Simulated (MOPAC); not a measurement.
**PM6-D3 run of C4H6F8O3Ru (SMILES [OH2]->[Ru]12(<-[OH2])(<-[OH2])(<-[C](F)(F)=[C]->1(F)F)<-[C](F)(F)=[C]->2(F)F)**

Aim: the electrostatic solvation energy at fixed shape (COSMO, dmso) of C4H6F8O3Ru at PM6-D3, from 2 runs. 

The calculation is run with MOPAC 23.2.5.

12 further runs of the same task are left out: 2 that didn't finish, 10 set aside as unsound or not needed.

### Step 1. The system as given

The species is C4H6F8O3Ru (22 atoms), meant as a singlet with charge 0. SMILES: `[OH2]->[Ru]12(<-[OH2])(<-[OH2])(<-[C](F)(F)=[C]->1(F)F)<-[C](F)(F)=[C]->2(F)F`. Geometry: a GFN2-xTB relaxation, a rough one for these elements and not checked as a minimum. This is one conformer, not always the lowest.

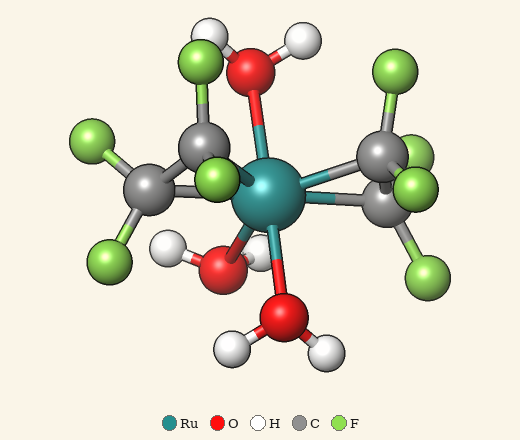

Viewed from a chosen angle; ruthenium teal, oxygen red, hydrogen white, carbon grey, fluorine green.

### Step 2. The charge distribution at PM6-D3

The input, mol.mop:

```
1scf charge=0 mullik enpart pm6-d3 threads=1 aux(precision=6)
C4H6F8O3Ru charge 0

Ru
O 1 r2
H 2 r3 1 a3
H 2 r4 3 a4 1 d4
O 1 r5 3 a5 2 d5
H 5 r6 1 a6 3 d6
H 5 r7 6 a7 1 d7
O 1 r8 5 a8 7 d8
H 8 r9 1 a9 5 d9
H 8 r10 9 a10 1 d10
C 1 r11 5 a11 7 d11
F 11 r12 1 a12 5 d12
F 11 r13 12 a13 4 d13
C 11 r14 13 a14 12 d14
F 14 r15 11 a15 13 d15
F 14 r16 15 a16 11 d16
C 1 r17 14 a17 16 d17
F 17 r18 1 a18 14 d18
F 17 r19 18 a19 1 d19
C 17 r20 18 a20 19 d20
F 20 r21 17 a21 18 d21
F 20 r22 21 a22 6 d22

r2 2.259681
r3 0.969330
a3 111.306550
r4 0.969203
a4 106.768880
d4 121.691840
r5 2.215293
a5 161.908880
d5 174.455780
r6 0.967767
a6 113.174040
d6 -52.858300
r7 0.967746
a7 108.570570
d7 126.414680
r8 2.400911
a8 88.972430
d8 -61.088810
r9 0.963771
a9 105.853470
d9 -123.164050
r10 0.963788
a10 107.347060
d10 112.764140
r11 2.002782
a11 91.068960
d11 70.795260
r12 1.361972
a12 115.276560
d12 159.938220
r13 1.342063
a13 109.762380
d13 167.633550
r14 1.435887
a14 120.819710
d14 -142.494450
r15 1.372330
a15 117.746680
d15 134.415400
r16 1.368235
a16 108.314670
d16 137.514200
r17 2.002642
a17 138.263020
d17 -111.006360
r18 1.342282
a18 119.478330
d18 65.049450
r19 1.361860
a19 109.760370
d19 136.470960
r20 1.436012
a20 120.784640
d20 142.479210
r21 1.368467
a21 118.193890
d21 -1.124320
r22 1.372108
a22 108.317820
d22 -153.583720
```

Launch:

```bash
$ mopac mol.mop
```

mol.out:

```text
MOPAC v23.2.5
PM6-D3 CALCULATION RESULTS
[...]
           Empirical Formula: C4 H6 O3 Ru F8  =    22 atoms
      MOLECULAR POINT GROUP   :   Cs
[...]
     SCF FIELD WAS ACHIEVED
[...]
          FINAL HEAT OF FORMATION =       -494.53965 KCAL/MOL =   -2069.15391 KJ/MOL
          COSMO AREA              =        211.31 SQUARE ANGSTROMS
          COSMO VOLUME            =        250.82 CUBIC ANGSTROMS
          IONIZATION POTENTIAL    =          7.821401 EV
          HOMO LUMO ENERGIES (EV) =         -7.821 -2.176
          NO. OF FILLED LEVELS    =         52
          MOLECULAR WEIGHT        =        355.1468         POINT GROUP:  Cs
[...]
                             CARTESIAN COORDINATES
   1   Ru        0.000000000     0.000000000     0.000000000
   2    O        2.259681000     0.000000000     0.000000000
   3    H        2.611894556     0.903075999     0.000000000
   4    H        2.612273880    -0.437657894    -0.789612743
   5    O       -2.213916063    -0.041006633     0.066461992
   6    H       -2.580555485     0.422028972     0.833108279
   7    H       -2.577531526    -0.937587162     0.045026727
   8    O        0.041588573    -1.236684189     2.057487846
   9    H        0.552920963    -0.702415064     2.675509067
  10    H        0.552100793    -2.033768448     1.876045660
  11    C       -0.009174045    -0.588780005    -1.914259565
  12    F        1.133385838    -0.328305212    -2.608289481
  13    F       -1.077193868    -0.323126754    -2.682305855
[...]
              NET ATOMIC CHARGES AND DIPOLE CONTRIBUTIONS
  ATOM NO.   TYPE          CHARGE      No. of ELECS.   s-Pop       p-Pop       d-Pop
    1         Ru           0.741150        7.2589     0.60968     0.10731     6.54185
    2          O          -0.484475        6.4845     1.73070     4.75377
    3          H           0.336691        0.6633     0.66331
    4          H           0.336568        0.6634     0.66343
    5          O          -0.463310        6.4633     1.71185     4.75146
    6          H           0.337144        0.6629     0.66286
    7          H           0.337023        0.6630     0.66298
    8          O          -0.558439        6.5584     1.75637     4.80207
    9          H           0.321913        0.6781     0.67809
   10          H           0.321870        0.6781     0.67813
   11          C           0.159382        3.8406     1.16036     2.68025
   12          F          -0.207524        7.2075     1.97120     5.23632
[...]
 DIPOLE           X         Y         Z       TOTAL
 POINT-CHG.     0.712    -2.780     4.629     5.446
 HYBRID         0.383     0.388    -0.642     0.842
 SUM            1.095    -2.392     3.987     4.777
[...]
 * JOB ENDED NORMALLY *
[...]
```

Run time: 0.08 s. Hardware: 1 thread of Arm Neoverse N1, shared host.

Atomic charges (e):

```tsv
atom	program's own	Mulliken
Ru1	+0.741	+0.884
O2	-0.484	-0.550
H3	+0.337	+0.365
H4	+0.337	+0.365
O5	-0.463	-0.529
H6	+0.337	+0.365
H7	+0.337	+0.365
O8	-0.558	-0.616
H9	+0.322	+0.350
H10	+0.322	+0.349
C11	+0.159	+0.146
F12	-0.208	-0.217
F13	-0.158	-0.166
C14	-0.013	-0.024
F15	-0.199	-0.208
F16	-0.195	-0.204
C17	+0.159	+0.145
F18	-0.158	-0.167
F19	-0.207	-0.216
C20	-0.013	-0.024
F21	-0.195	-0.204
F22	-0.198	-0.207
```

### Step 3. The charge distribution at PM6-D3 (COSMO dmso)

The input, input.mop:

```
pm6-d3 eps=46.8 mullik enpart 1scf aux(precision=9) threads=1
properties of C4H6F8O3Ru

Ru
O 1 r2
H 2 r3 1 a3
H 2 r4 3 a4 1 d4
O 1 r5 3 a5 2 d5
H 5 r6 1 a6 3 d6
H 5 r7 6 a7 1 d7
O 1 r8 5 a8 7 d8
H 8 r9 1 a9 5 d9
H 8 r10 9 a10 1 d10
C 1 r11 5 a11 7 d11
F 11 r12 1 a12 5 d12
F 11 r13 12 a13 4 d13
C 11 r14 13 a14 12 d14
F 14 r15 11 a15 13 d15
F 14 r16 15 a16 11 d16
C 1 r17 14 a17 16 d17
F 17 r18 1 a18 14 d18
F 17 r19 18 a19 1 d19
C 17 r20 18 a20 19 d20
F 20 r21 17 a21 18 d21
F 20 r22 21 a22 6 d22

r2 2.259681
r3 0.969330
a3 111.306550
r4 0.969203
a4 106.768880
d4 121.691840
r5 2.215293
a5 161.908880
d5 174.455780
r6 0.967767
a6 113.174040
d6 -52.858300
r7 0.967746
a7 108.570570
d7 126.414680
r8 2.400911
a8 88.972430
d8 -61.088810
r9 0.963771
a9 105.853470
d9 -123.164050
r10 0.963788
a10 107.347060
d10 112.764140
r11 2.002782
a11 91.068960
d11 70.795260
r12 1.361972
a12 115.276560
d12 159.938220
r13 1.342063
a13 109.762380
d13 167.633550
r14 1.435887
a14 120.819710
d14 -142.494450
r15 1.372330
a15 117.746680
d15 134.415400
r16 1.368235
a16 108.314670
d16 137.514200
r17 2.002642
a17 138.263020
d17 -111.006360
r18 1.342282
a18 119.478330
d18 65.049450
r19 1.361860
a19 109.760370
d19 136.470960
r20 1.436012
a20 120.784640
d20 142.479210
r21 1.368467
a21 118.193890
d21 -1.124320
r22 1.372108
a22 108.317820
d22 -153.583720
```

Launch:

```bash
$ mopac input.mop
```

input.out (excerpt; [...] marks lines left out):

```text
MOPAC v23.2.5
PM6-D3 CALCULATION RESULTS
[...]
           Empirical Formula: C4 H6 O3 Ru F8  =    22 atoms
      MOLECULAR POINT GROUP   :   Cs
[...]
     SCF FIELD WAS ACHIEVED
[...]
          FINAL HEAT OF FORMATION =       -515.84885 KCAL/MOL =   -2158.31158 KJ/MOL
          VAN DER WAALS AREA      =        211.31 SQUARE ANGSTROMS
          DIELECTRIC ENERGY       =         -1.02997 EV
          COSMO AREA              =        211.31 SQUARE ANGSTROMS
          COSMO VOLUME            =        250.82 CUBIC ANGSTROMS
          IONIZATION POTENTIAL    =          7.525913 EV
          HOMO LUMO ENERGIES (EV) =         -7.526 -1.739
          NO. OF FILLED LEVELS    =         52
          MOLECULAR WEIGHT        =        355.1468         POINT GROUP:  Cs
[...]
                             CARTESIAN COORDINATES
   1   Ru        0.000000000     0.000000000     0.000000000
   2    O        2.259681000     0.000000000     0.000000000
   3    H        2.611894556     0.903075999     0.000000000
   4    H        2.612273880    -0.437657894    -0.789612743
[...]
              NET ATOMIC CHARGES AND DIPOLE CONTRIBUTIONS
  ATOM NO.   TYPE          CHARGE      No. of ELECS.   s-Pop       p-Pop       d-Pop
    1         Ru           0.905820        7.0942     0.61073     0.10546     6.37799
    2          O          -0.501778        6.5018     1.72680     4.77497
    3          H           0.357590        0.6424     0.64241
    4          H           0.352454        0.6475     0.64755
    5          O          -0.494295        6.4943     1.70775     4.78654
    6          H           0.360928        0.6391     0.63907
    7          H           0.360068        0.6399     0.63993
    8          O          -0.580245        6.5802     1.75078     4.82947
    9          H           0.342897        0.6571     0.65710
   10          H           0.345281        0.6547     0.65472
   11          C           0.127340        3.8727     1.16771     2.70495
   12          F          -0.220631        7.2206     1.97093     5.24971
[...]
 DIPOLE           X         Y         Z       TOTAL
 POINT-CHG.     1.094    -3.624     6.005     7.099
 HYBRID         0.347     0.474    -0.772     0.970
 SUM            1.441    -3.150     5.233     6.276
[...]
 * JOB ENDED NORMALLY *
[...]
```

Run time: 0.1 s. Hardware: 1 thread of Arm Neoverse N1, shared host.

Atomic charges (e):

```tsv
atom	program's own	Mulliken
Ru1	+0.906	+1.063
O2	-0.502	-0.571
H3	+0.358	+0.388
H4	+0.352	+0.383
O5	-0.494	-0.565
H6	+0.361	+0.392
H7	+0.360	+0.391
O8	-0.580	-0.643
H9	+0.343	+0.373
H10	+0.345	+0.376
C11	+0.127	+0.110
F12	-0.221	-0.230
F13	-0.193	-0.203
C14	-0.011	-0.024
F15	-0.214	-0.223
F16	-0.211	-0.221
C17	+0.120	+0.101
F18	-0.192	-0.202
F19	-0.219	-0.228
C20	-0.007	-0.020
F21	-0.213	-0.222
F22	-0.215	-0.224
```

### Step 4. Summary of results

At PM6-D3:

```
                                        quantity            value
                        gas phase: dipole moment           4.78 D
                          gas phase: HOMO energy         -7.82 eV
                          gas phase: LUMO energy         -2.18 eV
                        gas phase: HOMO–LUMO gap          5.64 eV
                    gas phase: heat of formation  -494.5 kcal/mol
                      COSMO, dmso: dipole moment           6.28 D
                        COSMO, dmso: HOMO energy         -7.53 eV
                        COSMO, dmso: LUMO energy         -1.74 eV
                      COSMO, dmso: HOMO–LUMO gap          5.79 eV
                  COSMO, dmso: heat of formation  -515.8 kcal/mol
energy change from gas to solvent at fixed shape        -0.924 eV
```

What this shows: The solvent model (COSMO, dmso) lowers the energy by 0.92 eV (−21.3 kcal/mol) at the same shape. It holds the electrostatic part alone, without cavity or dispersion terms. Mulliken charges (gas phase) run from -0.62 on O8 to +0.88 on Ru1. Mulliken charges (COSMO, dmso) run from -0.64 on O8 to +1.06 on Ru1.
